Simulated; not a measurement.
**Run report: SnSe, single-point calculation**

SnSe (Fm-3m, 2 atoms in the cell), computed with DFT, PBE, PAW with the program's default frozen-core files, scalar-relativistic, no spin polarisation.

Its volume is 0.93 times that of the source entry. It belongs to a series of runs on one base structure; here: volume scaled by 0.93, to set the pressure.

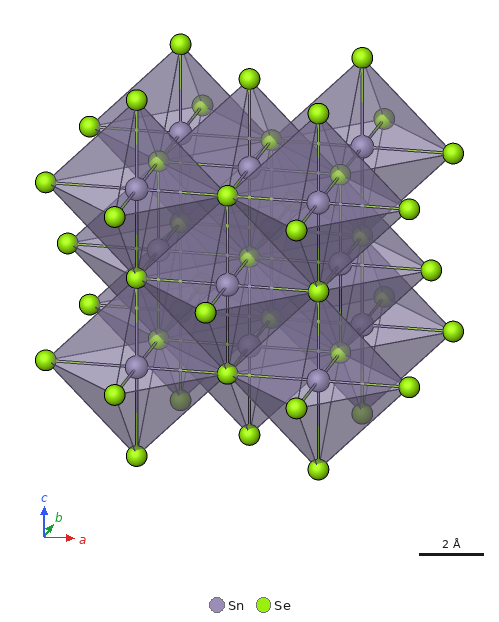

Fig. 1: The input geometry (polyhedral view of the cell 4 times as large as that of the calculation, set on its symmetry axes, seen at an oblique angle; polyhedra are completed across the faces of the cell).

**Summary**

```csv
quantity,value
outcome,converged
space group (tolerance 0.01 Å),Fm-3m (225)
electrons treated,30
free energy,−11494.1105 eV
Fermi energy,10.082 eV
pressure,4.10 GPa
largest force (length of the vector),under 0.001 eV/Å
hardware,"1 thread of Intel Xeon @ 2.90GHz (Ice Lake), 64 GiB of memory available, shared host"
wall time,3.3 s
peak memory,0.41 GiB
```

**Input file**
```yaml
crystal:
  lattice:
    - [0.0, 2.9588057986, 2.9588057986]
    - [2.9588057986, 0.0, 2.9588057986]
    - [2.9588057986, 2.9588057986, 0.0]
  atoms:
    - { symbol: Sn, position: [0.0, 0.0, 0.0] }
    - { symbol: Se, position: [0.5, 0.5, 0.5] }
kpoints:
  mp_grid: { grid: [13, 13, 13] }
scf:
  occupations: { method: fermi_dirac, width: 0.05 }
hamiltonian:
  xc: pbe
  pseudopotentials: { kind: paw }
output:
  forces: true
  stress: true
  eigenvalues: true
```

Launched with:
```bash
dft run input.yaml --threads 1 --pin off --max-ram 3584MiB --backend cpu --events-out ev --progress --plain --runs-dir out
```

**Log**
```
Engine: dft, x86_64-unknown-linux-gnu
Pseudopotentials: kind: paw
Pseudopotential: Sn, paw, valence charge 14, recommended cutoff 420 eV (normal), Sn.paw
Pseudopotential: Se, paw, valence charge 16, recommended cutoff 420 eV (normal), Se.paw
Functional definition: PBE
  parameter kappa = 0.804
  parameter beta = 0.06672455060314922
  exchange = pbe_x(kappa = kappa, mu = beta*pi^2/3)
  correlation = pbe_c(beta = beta)
Crystal: 2 atoms, lattice volume = 51.806 Å³
Basis set: ecut = 420 eV, 965 PW (Γ), exchange–correlation on 60×60×60 points (8 copies of the dense FFT grid, shifted against one another)
Bands: 19, of which v1, the nominal top of the filled ones, is band 15 counted from 1 (14 counted from 0)
Symmetry: 48 space group operations
Space group: Fm-3m (ITA 225), of the structure as read, at distance tolerance 3.7e-5 Å
k-points: 84 of 2197
Non-local potential: Sn, projectors of the file, l = 0: 2, l = 1: 2, l = 2: 2, l = 3: 2
Non-local potential: Se, projectors of the file, l = 0: 2, l = 1: 2, l = 2: 3, l = 3: 1
PAW form: soft (Blöchl's): semilocal exchange-correlation on the pseudo side does not see the compensation charge
PAW one-centre angular grid: Sn, 590 points (default); XC on 64 Gauss nodes
PAW one-centre angular grid: Se, 590 points (default); XC on 64 Gauss nodes
Initial density: superposition of atomic densities (neutral atoms: chi_scale 0, normalization atom), corrected by the library's trained network
Initial wavefunctions: pseudopotential atomic-orbital guess
Functional: x = pbe(κ = 0.804, μ = 0.2195149727645171), c = pbe(β = 0.06672455060314922)
SCF iter   1: F=—  HF=-11494.111305 eV  |F-HF|=—  |Δ(HF+E_count)|=         —  Δρ=5.04e-4  dr2=9.84e-5  ethr=1.77e-3  ⟨swp⟩=5.8  Hψ=7711  notcnv=0
preconditioner: auto → none  [insulator: Δε(μ)=0.314 eV  Ē_g=17.570 eV  σ=0.050 eV  W_gap=0.92  n_scr=14 (ndim 8)  ℏωp=23.1 eV  f_vac=0.011  D(μ)=0.05/eV (n_scr^D=0)  ε∞_Penn≈2.7]
SCF iter   2: F=—  HF=-11494.110461 eV  |F-HF|=—  |Δ(HF+E_count)|=   8.44e-4  Δρ=3.89e-4  dr2=4.38e-5  ethr=3.28e-7  ⟨swp⟩=2.8  Hψ=3720  notcnv=0
SCF iter   3: F=—  HF=-11494.110472 eV  |F-HF|=—  |Δ(HF+E_count)|=   1.07e-5  Δρ=2.00e-4  dr2=1.04e-5  ethr=1.46e-7  ⟨swp⟩=2.0  Hψ=2851  notcnv=0
SCF iter   4: F=—  HF=-11494.110495 eV  |F-HF|=—  |Δ(HF+E_count)|=   2.31e-5  Δρ=7.48e-5  dr2=2.77e-6  ethr=3.46e-8  ⟨swp⟩=2.0  Hψ=2860  notcnv=0
SCF iter   5: F=—  HF=-11494.110494 eV  |F-HF|=—  |Δ(HF+E_count)|=   1.25e-6  Δρ=4.70e-5  dr2=1.05e-6  ethr=9.23e-9  ⟨swp⟩=2.0  Hψ=2423  notcnv=0
SCF iter   6: F=-11494.110493 eV  HF=-11494.110493 eV  |F-HF|=1.44e-7  |Δ(HF+E_count)|=   8.22e-7  Δρ=1.36e-5  dr2=8.44e-8  ethr=3.33e-10  ⟨swp⟩=3.0  Hψ=6977  notcnv=0
SCF 1 converged in 6 iterations: F = -11494.110493 eV  dr2 = 8.44e-8
  greatest PAW one-centre occupation: 1.000 electrons in one spin orbital (limit 2), on the Se atom at site 1 (counted from 0), in its partial waves of l = 2
```

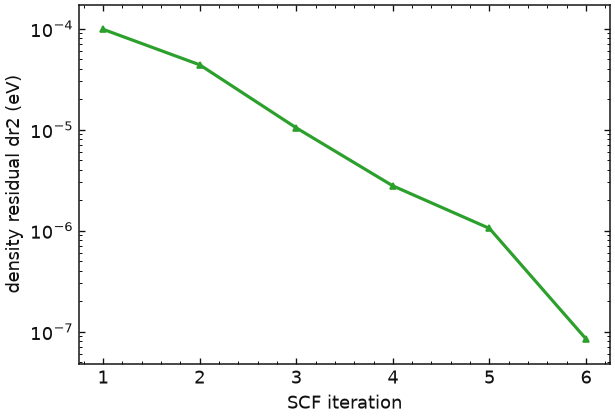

Fig. 2: Convergence of the self-consistent field: density residual dr2 against the SCF iteration. The residual falls at every step.

```
SCF converged after 6 iterations
Free energy (F): -11494.110493 eV
Harris-Foulkes:  -11494.110493 eV  (|F-HF|=1.44e-7)
Internal energy: -11494.109915 eV  (E = F + TS)
E sigma→0 (E₀):  -11494.110204 eV
Entropy (-TS):   -0.000578 eV (-0.289 meV/atom)
Fermi energy:    10.081761 eV
--- Per-component energies (eV) ---
  E_band       = -456.226987
  E_kinetic    = 304.680353
  E_local      = -3239.090194  (includes V_loc(G=0)·N_el)
  E_nonlocal   = -628.500732
  E_hartree    = 1716.474069
  E_xc         = -488.319207
  E_vxc        = -195.820405  (∫ρ·V_xc dr)
  E_paw        = -6043.981223  (= ΣΔE_a)
  E_vpaw       = -130.423747  (= ΣTr[D̂ρ^β])
  E_aug_tail   = -0.000614  (compensation charges beyond the density's cutoff)
  E_ewald      = -3115.372366
  E_smearing   = -0.000578  (= −TS)
  E_closure    = -0.000000  (closes the sum)
  Σ components = -11494.110493   (vs F -11494.110493, Δ=0.00e0)
--- Forces (eV/Å), atoms counted from 1 ---
  atom   1  Sn    -0.00000000    -0.00000000    -0.00000000
  atom   2  Se     0.00000000     0.00000000    -0.00000000
  max |Σ_I F_I| component: 5.78e-30 eV/Å
--- Stress (GPa, compression-positive) ---
        4.099449       0.000000       0.000000
        0.000000       4.099449       0.000000
        0.000000      -0.000000       4.099449
  P = ⅓ Tr σ = 4.0994 GPa (40.994 kbar)
--- Band table (eV; the first three rows and the last of 84) ---
  k-point 0: bands = ["-37.9507", "-37.9507", "-37.9487", "-37.9487", "-37.9487", "-11.7543", "-11.7543", "-11.7543", "-11.7537", "-11.7537", "-4.3782", "4.9559", "7.5108", "7.5108", "7.5108", "14.3638", "14.3638", "14.3638", "15.6564"]
  k-point 1: bands = ["-37.9507", "-37.9507", "-37.9487", "-37.9487", "-37.9487", "-11.7545", "-11.7545", "-11.7541", "-11.7532", "-11.7532", "-4.3321", "4.6496", "7.5181", "7.5181", "7.7639", "13.9266", "13.9990", "13.9990", "15.6707"]
  k-point 2: bands = ["-37.9506", "-37.9506", "-37.9487", "-37.9486", "-37.9486", "-11.7561", "-11.7561", "-11.7536", "-11.7507", "-11.7507", "-4.1982", "3.9728", "7.5419", "7.5419", "8.2812", "13.1042", "13.2640", "13.2640", "15.6928"]
  k-point 83: bands = ["-37.9507", "-37.9506", "-37.9486", "-37.9486", "-37.9485", "-11.7795", "-11.7531", "-11.7496", "-11.7457", "-11.7329", "-2.9852", "2.7273", "4.8687", "4.9616", "8.9842", "11.4346", "14.5073", "14.8484", "16.9668"]
```
